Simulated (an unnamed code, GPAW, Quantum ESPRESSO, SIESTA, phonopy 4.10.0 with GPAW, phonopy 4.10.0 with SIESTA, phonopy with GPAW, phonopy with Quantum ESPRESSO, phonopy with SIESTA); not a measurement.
# BiB (Fm-3m): phonons from several programs, part 2 of 2

Wanted: supercells of BiB (Fm-3m) of one size, with several sources of forces.

Quantum ESPRESSO 7.5; DFT LDA, scalar-relativistic, plane waves, JTH PAW pseudopotentials (first level; the others are named where they enter).

So far, highest frequency (cm⁻¹): step 5 (force constants by phonopy, Quantum ESPRESSO LDA (own cell)) 381; step 8 (from forces to phonons, GPAW LDA (own cell)) 379.

The structure was built from a prototype and need not be the compound's stable phase.

## 9. Side by side: Quantum ESPRESSO LDA JTH PAW 40 (own cell) and GPAW LDA 650 (own cell)

Modes are matched by rank at each shared wavevector, so modes of unlike symmetry can be paired where their order differs.

Numbers from this step:

```
root-mean-square difference             : 3.58 cm⁻¹
largest difference                      : 6.24 cm⁻¹
root-mean-square difference on the path : 2.9 cm⁻¹
largest difference on the path          : 6.2 cm⁻¹
```

The 12 of 15 modes that differ most. Frequencies side by side:

```tsv
q (reciprocal lattice)	mode	Quantum ESPRESSO LDA JTH PAW 40 (own cell) (cm⁻¹)	GPAW LDA 650 (own cell) (cm⁻¹)
0 0 0	4	239.9	233.7
0 0 0	5	239.9	233.7
0 0 0	6	239.9	233.7
-0.5 0 0	1	61.08	60.23
-0.5 0 0	2	61.08	60.23
-0.5 0 0	4	282.6	278.7
-0.5 0 0	5	282.6	278.7
-0.5 0 0	6	381.2	378.8
-0.5 -0.5 0	1	68.74	69.27
-0.5 -0.5 0	4	271.4	267.2
-0.5 -0.5 0	5	271.4	267.2
-0.5 -0.5 0	6	302.8	301
```

Lines: Quantum ESPRESSO LDA JTH PAW 40 (own cell). The phonon branches at the labelled points (cm⁻¹):

```tsv
point	branch 1	branch 2	branch 3	branch 4	branch 5	branch 6
Γ	0	0	0	240	240	240
X	69	69	115	271	271	303
U	70	92	105	271	308	310
K	70	92	105	271	308	310
Γ	0	0	0	240	240	240
L	61	61	118	283	283	381
W	82	96	96	285	304	304
X	69	69	115	271	271	303
```

The same for GPAW LDA 650 (own cell):

```tsv
point	branch 1	branch 2	branch 3	branch 4	branch 5	branch 6
Γ	0	0	0	234	234	234
X	69	69	115	267	267	301
U	70	92	105	267	305	307
K	70	92	105	267	305	307
Γ	0	0	0	234	234	234
L	60	60	118	279	279	379
W	82	96	96	282	301	301
X	69	69	115	267	267	301
```

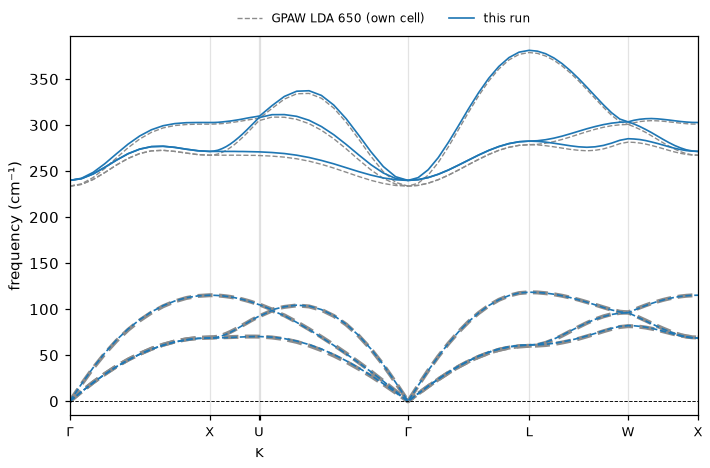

Phonon branches along the path; dashed: GPAW LDA 650 (own cell).

Differences on the mesh leave out the acoustic modes at Γ and count each listed wavevector once.

The largest difference on the solved modes is 6.2 cm⁻¹, 1.6 % of the first level's highest frequency, between 240 and 234 cm⁻¹ as paired by rank.

## 10. The level's own cell, SIESTA LDA TZP

A level has its own equilibrium cell, which is sought here; levels that aren't relaxed below take the first one's cell. Strictly confined atomic orbitals (TZP) keep the basis small; forces then carry an error of the basis and a ripple from the real-space grid.

This step: DFT LDA, numerical atomic orbitals (TZP), PseudoDojo norm-conserving pseudopotentials converted to PSML (SIESTA 5.4.2).

Input file relax.py:

```python
import os
import numpy as np
from ase.io import read, write
from ase.units import Rydberg
from ase.calculators.siesta import Siesta
from ase.calculators.siesta.parameters import Species
from ase.constraints import FixSymmetry
from ase.optimize import BFGS
from ase.filters import FrechetCellFilter

def calculator(label):
    return Siesta(label='siesta', directory=label, command='mpirun -n 4 siesta < PREFIX.fdf > PREFIX.out', xc='PW92', basis_set='TZP',
                  energy_shift=0.01 * Rydberg, mesh_cutoff=800 * Rydberg, spin='non-polarized', pseudo_path=os.path.abspath('pseudo'), symlink_pseudos=True,
                  species=[Species(symbol=e, basis_set='TZP', pseudopotential=e + '.psml') for e in ['B', 'Bi']],
                  fdf_arguments={'kgrid.MonkhorstPack': ['14 0 0 0.0', '0 14 0 0.0', '0 0 14 0.0'], 'SCF.DM.Tolerance': 1e-6, 'MaxSCFIterations': 200, 'SCF.MustConverge': True,
                                 'ElectronicTemperature': '0.1 eV', 'SCF.Mixer.Weight': 0.2, 'SCF.Mixer.History': 8, 'Diag.ParallelOverK': True,
                                 'Grid.CellSampling': ['0.5 0.5 0.0', '0.5 0.0 0.5', '0.0 0.5 0.5']})

atoms = read('POSCAR')
atoms.set_constraint(FixSymmetry(atoms, symprec=1e-3))
atoms.calc = calculator('relax')
opt = BFGS(FrechetCellFilter(atoms), trajectory='relax.traj')
if not opt.run(fmax=0.002, steps=80):
    raise RuntimeError('relaxation not converged')
print('cell', atoms.cell.cellpar().round(4), 'volume per atom', round(atoms.get_volume() / len(atoms), 4))
```

Input file POSCAR:

```
B  Bi
 1.0000000000000000
     0.0000000000000000    2.5813155999999977    2.5813155999999982
     2.5813155999999990    0.0000000000000000    2.5813155999999986
     2.5813155999999990    2.5813155999999982    0.0000000000000000
 B   Bi 
   1   1
Direct
  0.0000000000000000  0.0000000000000000  0.0000000000000000
  0.4999999999999999  0.5000000000000000  0.5000000000000000
```

Started as:

```console
$ python relax.py
```

What it wrote:

```text
[clock times left out]
Step          Energy          fmax
BFGS:    0    -2306.362142        0.129202
BFGS:    1    -2306.362770        0.099760
BFGS:    2    -2306.363701        0.000930
cell [ 3.6653  3.6653  3.6653 60.     60.     60.    ] volume per atom 17.41
```

The steps of the relaxation:

```tsv
step	energy less that of the first step (eV)	volume (Å³)
1	0.0000	34.40
2	-0.0006	34.49
3	-0.0016	34.82
```

```tsv
conventional cell, symmetrised	before	after	change
a (Å)	5.163	5.184	+0.4 %
b (Å)	5.163	5.184	+0.4 %
c (Å)	5.163	5.184	+0.4 %
volume (Å³/atom)	17.20	17.41	+1.2 %
```

Final coordinates:

```
B Bi
1.0
     0.00000    2.59179    2.59179
     2.59179    0.00000    2.59179
     2.59179    2.59179    0.00000
B Bi
1 1
Direct
  0.00000 0.00000 0.00000
  0.50000 0.50000 0.50000
```

Worked out from the results:

| Property | Result |
| --- | --- |
| volume per atom | 17.41 Å³ |

Its volume is 1.2 % above that of the first level.

## 11. Displaced cells, SIESTA LDA TZP (own cell)

Input file forces.py:

```python
import os
import numpy as np
from ase.io import read, write
from ase.units import Rydberg
from ase.calculators.siesta import Siesta
from ase.calculators.siesta.parameters import Species
from glob import glob

def calculator(label):
    return Siesta(label='siesta', directory=label, command='mpirun -n 4 siesta < PREFIX.fdf > PREFIX.out', xc='PW92', basis_set='TZP',
                  energy_shift=0.01 * Rydberg, mesh_cutoff=800 * Rydberg, spin='non-polarized', pseudo_path=os.path.abspath('pseudo'), symlink_pseudos=True,
                  species=[Species(symbol=e, basis_set='TZP', pseudopotential=e + '.psml') for e in ['B', 'Bi']],
                  fdf_arguments={'kgrid.MonkhorstPack': ['6 0 0 0.0', '0 6 0 0.0', '0 0 6 0.0'], 'SCF.DM.Tolerance': 1e-6, 'MaxSCFIterations': 200, 'SCF.MustConverge': True,
                                 'ElectronicTemperature': '0.1 eV', 'SCF.Mixer.Weight': 0.2, 'SCF.Mixer.History': 8, 'Diag.ParallelOverK': True,
                                 'Grid.CellSampling': ['0.5 0.5 0.0', '0.5 0.0 0.5', '0.0 0.5 0.5']})

forces = []
for name in sorted(glob('POSCAR-*')):
    atoms = read(name, format='vasp')
    atoms.calc = calculator(name.replace('POSCAR', 'disp'))
    forces.append(atoms.get_forces())
    print(name, 'energy', round(atoms.get_potential_energy(), 6), 'eV  largest force', round(float(abs(forces[-1]).max()), 5), 'eV/A', flush=True)
np.save('forces.npy', np.array(forces))
```

Input file POSCAR:

```
B  Bi
 1.0000000000000000
     0.0000000000000000    2.5917908999999990    2.5917908999999995
     2.5917909000000003    0.0000000000000000    2.5917908999999999
     2.5917909000000003    2.5917908999999995    0.0000000000000000
 B   Bi 
   1   1
Direct
  0.0000000000000000  0.0000000000000000  0.0000000000000000
  0.5000000000000002  0.4999999999999998  0.5000000000000002
```

Input file displace.py:

```python
import phonopy
from phonopy.interface.calculator import read_crystal_structure, write_supercells_with_displacements

cell, info = read_crystal_structure('POSCAR', interface_mode='vasp')
ph = phonopy.Phonopy(cell, supercell_matrix=[2, 2, 2], primitive_matrix='P')
ph.generate_displacements(distance=0.02)
write_supercells_with_displacements('vasp', ph.supercell, ph.supercells_with_displacements)
ph.save('phonopy_disp.yaml')
print(len(ph.supercells_with_displacements), 'displaced supercells of', len(ph.supercell), 'atoms')
```

Started as:

```console
$ python displace.py
$ python forces.py
```

What it wrote:

```text
POSCAR-001 energy -18450.657751 eV  largest force 0.043 eV/A
POSCAR-002 energy -18450.657212 eV  largest force 0.08131 eV/A
```

Worked out from the results:

```
net force left over, by displaced cell : 7.00e-5, 1.00e-5 eV/Å
```

The largest force components lie between 0.043 and 0.081 eV/Å.

## 12. Force constants by phonopy, SIESTA LDA TZP (own cell)

Input file phonons.py:

```python
import numpy as np
import phonopy

ph = phonopy.load('phonopy_disp.yaml', produce_fc=False, is_nac=False)
f = np.load('forces.npy')
ph.forces = f - f.mean(axis=1, keepdims=True)
ph.produce_force_constants()
ph.symmetrize_force_constants()
ph.run_mesh([2, 2, 2], is_gamma_center=True)
for q, w, x in zip(ph.mesh.qpoints, ph.mesh.weights, ph.mesh.frequencies):
    print('q', np.round(q, 4), 'weight', w, 'THz', np.round(x, 3))
ph.run_mesh([15, 15, 15], is_gamma_center=True)
ph.run_thermal_properties(temperatures=[100, 300], cutoff_frequency=0.05)
for t, F, S, C in zip(*ph.thermal_properties.thermal_properties):
    print(f'T {t:.0f} K  F {F:.3f} kJ/mol  S {S:.3f} J/K/mol  Cv {C:.3f} J/K/mol')
```

Started as:

```console
$ python phonons.py
```

What it wrote:

```text
q [0. 0. 0.] weight 1 THz [-0.    -0.     0.     6.598  6.598  6.598]
q [-0.5  0.   0. ] weight 4 THz [ 1.842  1.842  3.584  7.935  7.935 10.894]
q [-0.5 -0.5  0. ] weight 3 THz [2.039 2.039 3.536 7.585 7.585 8.484]
T 100 K  F 5.253 kJ/mol  S 26.800 J/K/mol  Cv 30.086 J/K/mol
T 300 K  F -4.950 kJ/mol  S 70.285 J/K/mol  Cv 46.187 J/K/mol
```

Worked out from the results:

```yaml
mean_frequency: 177.7 cm⁻¹
debye_temperature_second_moment: 381 K
logarithmic_mean_frequency: 143.9 cm⁻¹
highest_optical_zone_centre_mode_no_lo_to_term: 220.1 cm⁻¹
lowest_optical_zone_centre_mode: 220.1 cm⁻¹
lowest_mode_on_the_q_mesh_acoustic_ones_at_the_zone_centre_apart: 61.45 cm⁻¹
zero_point_energy_per_atom: 33.04 meV
heat_capacity_at_300_k: 23.10 J/(mol atoms K)
vibrational_entropy_at_300_k: 35.16 J/(mol atoms K)
```

No LO-TO term; unit eigenvectors of the mass-weighted matrix. The modes at Γ (shares of kinetic energy by element, %):

```tsv
mode	frequency (cm⁻¹)	symmetry	B %	Bi %
1	0.0	T1u	5	95
2	0.0	T1u	5	95
3	0.0	T1u	5	95
4	220.1	T1u	95	5
5	220.1	T1u	95	5
6	220.1	T1u	95	5
```

Frequencies (cm⁻¹) at each irreducible wavevector; negative means imaginary. Frequencies by wavevector:

```tsv
q (fractions)	star	mode 1	mode 2	mode 3	mode 4	mode 5	mode 6
0 0 0	1	0	0	0	220.1	220.1	220.1
-0.5 0 0	4	61.45	61.45	119.5	264.7	264.7	363.4
-0.5 -0.5 0	3	68.02	68.02	117.9	253	253	283
```

The highest mode goes from 381 cm⁻¹ in the first level to 363 cm⁻¹, in a cell 1.2 % larger, which alone would push it that way.

## 13. Side by side: Quantum ESPRESSO LDA JTH PAW 40 (own cell) and SIESTA LDA TZP (own cell)

Modes are paired by rank here, not by symmetry.

Numbers from this step:

| Item | Value |
| --- | --- |
| root-mean-square difference | 14.65 cm⁻¹ |
| largest difference | 19.8 cm⁻¹ |
| root-mean-square difference on the path | 13.2 cm⁻¹ |
| largest difference on the path | 19.8 cm⁻¹ |

The 12 of 15 modes that differ most. Frequencies side by side:

```tsv
q (reciprocal lattice)	mode	Quantum ESPRESSO LDA JTH PAW 40 (own cell) (cm⁻¹)	SIESTA LDA TZP (own cell) (cm⁻¹)
0 0 0	4	239.9	220.1
0 0 0	5	239.9	220.1
0 0 0	6	239.9	220.1
-0.5 0 0	3	118.5	119.5
-0.5 0 0	4	282.6	264.7
-0.5 0 0	5	282.6	264.7
-0.5 0 0	6	381.2	363.4
-0.5 -0.5 0	1	68.74	68.02
-0.5 -0.5 0	3	115.2	117.9
-0.5 -0.5 0	4	271.4	253
-0.5 -0.5 0	5	271.4	253
-0.5 -0.5 0	6	302.8	283
```

Lines: Quantum ESPRESSO LDA JTH PAW 40 (own cell). The phonon branches at the labelled points (cm⁻¹):

```tsv
point	branch 1	branch 2	branch 3	branch 4	branch 5	branch 6
Γ	0	0	0	240	240	240
X	69	69	115	271	271	303
U	70	92	105	271	308	310
K	70	92	105	271	308	310
Γ	0	0	0	240	240	240
L	61	61	118	283	283	381
W	82	96	96	285	304	304
X	69	69	115	271	271	303
```

The same for SIESTA LDA TZP (own cell):

```tsv
point	branch 1	branch 2	branch 3	branch 4	branch 5	branch 6
Γ	0	0	0	220	220	220
X	68	68	118	253	253	283
U	71	94	107	252	290	291
K	71	94	107	252	290	291
Γ	0	0	0	220	220	220
L	62	62	120	265	265	363
W	84	98	98	266	285	285
X	68	68	118	253	253	283
```

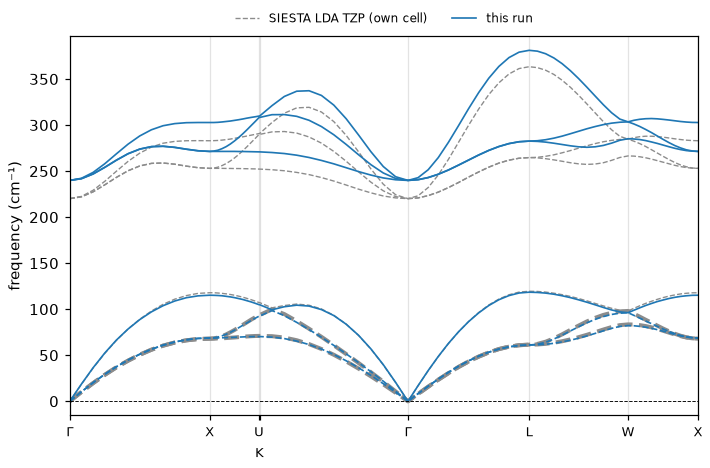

Phonon branches along the path; dashed: SIESTA LDA TZP (own cell).

Differences on the mesh leave out the acoustic modes at Γ and count each listed wavevector once.

The largest difference on the solved modes is 19.8 cm⁻¹, 5.2 % of the first level's highest frequency, between 240 and 220 cm⁻¹ as paired by rank.

## 14. All levels side by side

Results are set side by side.

No LO-TO term in any row. Ladder, by row:

```tsv
level	volume (Å³/atom)	highest (cm⁻¹)	mean of the real modes (cm⁻¹)	deepest imaginary point, path included (cm⁻¹; 0: none)	zero-point energy (eV/cell)	supercell
Quantum ESPRESSO LDA JTH PAW 40 (own cell)	17.2	381.2	186.5	0	0.06938	2x2x2
GPAW LDA 650 (own cell)	17.18	378.8	184.6	0	0.06867	2x2x2
SIESTA LDA TZP (own cell)	17.41	363.4	177.7	0	0.06608	2x2x2
```

The highest mode spans 363.4 to 381.2 cm⁻¹ over the rows.

## 15. What came out

```yaml
space_group_after_relaxation: Fm-3m
highest_optical_zone_centre_mode_no_lo_to_term_first_level: 239.9 cm⁻¹
lowest_mode_on_the_q_mesh_acoustic_ones_at_the_zone_centre_apart_first_level: 61.1 cm⁻¹
zero_point_energy_per_atom_first_level: 34.7 meV
heat_capacity_at_300_k_first_level: 22.9 J/(mol atoms K)
highest_frequency_quantum_espresso_lda_jth_paw_40_own_cell: 381.2 cm⁻¹
highest_frequency_gpaw_lda_650_own_cell: 378.8 cm⁻¹
highest_frequency_siesta_lda_tzp_own_cell: 363.4 cm⁻¹
```

What this shows: Each in its own relaxed cell, GPAW LDA 650 misses Quantum ESPRESSO LDA JTH PAW 40 by 0.94 %, and SIESTA LDA TZP, the farthest, misses it by 3.8 % of its highest frequency (root mean square). With Quantum ESPRESSO LDA, BiB is stable on the wavevectors solved, and its spectrum reaches 381 cm⁻¹. GPAW LDA 650 (own cell) and SIESTA LDA TZP (own cell) stand 3.0 % apart by the same measure. Where modes are paired by rank, a crossing of modes can hide larger changes than these shares show. These are harmonic frequencies at zero temperature: anharmonic shifts and linewidths and thermal expansion are left out. Spin-orbit coupling is left out, which can matter for the heavy elements here. In a metal the frequencies hang on the k mesh and the smearing, most of all near Kohn anomalies. The unnamed code's run uses PAW files made for PBE under another functional. The q mesh stands for a supercell only 7.3 Å across, so branches between the solved wavevectors are rough. The structure is a hypothetical one, built on a prototype. The electrons are smeared by 0.1 eV in the forces, which acts like an electron temperature; in a metal or semimetal, modes can move by several per cent with it and with the k mesh.

[Host names and launcher messages were left out of these logs when they were recorded.]

[Logs are printed without paths, hosts, clocks, repeated set-up lines and the standing remarks that a program may print on its own settings, such as how far it seeks lower states.]

[Hosts, paths, dates, database ids (printed as entryN), source tags and the programs' standing remarks are cut or masked in the printed files.]
